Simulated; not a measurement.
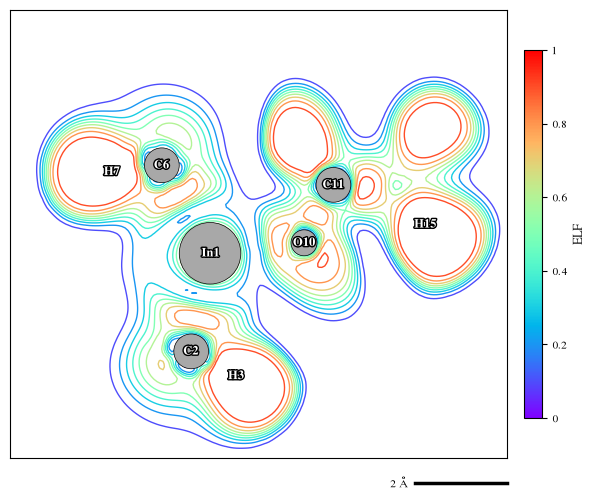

C5H13InO (InMe2(OiPr)). Electron localisation function on the plane of atoms C2, In1 and O10. Grey discs cover the atomic cores.

Geometry: PBE-D4/def2-SVP; core potentials replace the inner electrons of In.

Computed with an electronic-structure code, RKS PBE0-D4/def2-TZVP.

The calculation's input:

```
crystal:
  periodic: [false, false, false]
  atoms:
    - {symbol: In, position_ang: [1.047929, 1.056610, 0.764795]}
    - {symbol: C, position_ang: [3.004621, 0.697352, 1.619601]}
    - {symbol: H, position_ang: [3.129182, -0.394956, 1.740225]}
    - {symbol: H, position_ang: [3.102793, 1.199368, 2.601297]}
    - {symbol: H, position_ang: [3.789138, 1.086468, 0.941535]}
    - {symbol: C, position_ang: [-0.300989, 2.697895, 0.294904]}
    - {symbol: H, position_ang: [0.118844, 3.668349, 0.619389]}
    - {symbol: H, position_ang: [-1.267759, 2.522817, 0.806518]}
    - {symbol: H, position_ang: [-0.478579, 2.717768, -0.798086]}
    - {symbol: O, position_ang: [0.247614, -0.770410, 0.289279]}
    - {symbol: C, position_ang: [-0.977588, -0.922130, -0.399591]}
    - {symbol: C, position_ang: [-1.615652, -2.244320, 0.036410]}
    - {symbol: C, position_ang: [-0.750443, -0.875690, -1.916098]}
    - {symbol: H, position_ang: [-1.696686, -0.097754, -0.143252]}
    - {symbol: H, position_ang: [-0.938559, -3.088236, -0.210668]}
    - {symbol: H, position_ang: [-2.591492, -2.415790, -0.463422]}
    - {symbol: H, position_ang: [-1.775859, -2.249355, 1.132953]}
    - {symbol: H, position_ang: [-0.323237, 0.103861, -2.218399]}
    - {symbol: H, position_ang: [-0.030414, -1.666101, -2.213980]}
    - {symbol: H, position_ang: [-1.692861, -1.025736, -2.483419]}
basis:
  gaussian: {orbitals: def2-TZVP, initial_orbitals: start.molden}
hamiltonian: {xc: pbe0, dispersion: d4}
scf: {omitted_lower_state_checks: [starts]}
output: {orbitals: {seedname: orbitals}}
```

Run with:

```sh
dft run in.yaml --threads 4 --pin off --events-out ev --progress --plain --max-ram 4787MiB
```

Question: What does the map show?

Answer:
- The section cuts through In, C, H and O sites.
- C–O (1.41 Å): the ELF peaks at about 0.85 between the atoms: a polar covalent bond.
- In–O (2.05 Å): the ELF peaks at about 0.85 in the valence shell of O, 0.6 Å from its nucleus, and drops to about 0.15 between the two atoms.
- C–In (2.17 Å): the ELF peaks at about 0.90 in the valence shell of C, 0.7 Å from its nucleus, and drops to about 0.20 between the two atoms.
- C–H (1.11 Å): the ELF climbs to about 1 towards the hydrogen, as it does in any bond to H: an ordinary covalent bond to hydrogen.
- The ELF also peaks beside O10, away from the bonds: lone-pair regions.

Timing: the PBE0-D4/def2-TZVP single point behind this (20 atoms in its input) took 6.5 s of wall time on 4 threads of Arm Neoverse V2. The host was shared, so the time is rough. The program was a development build.
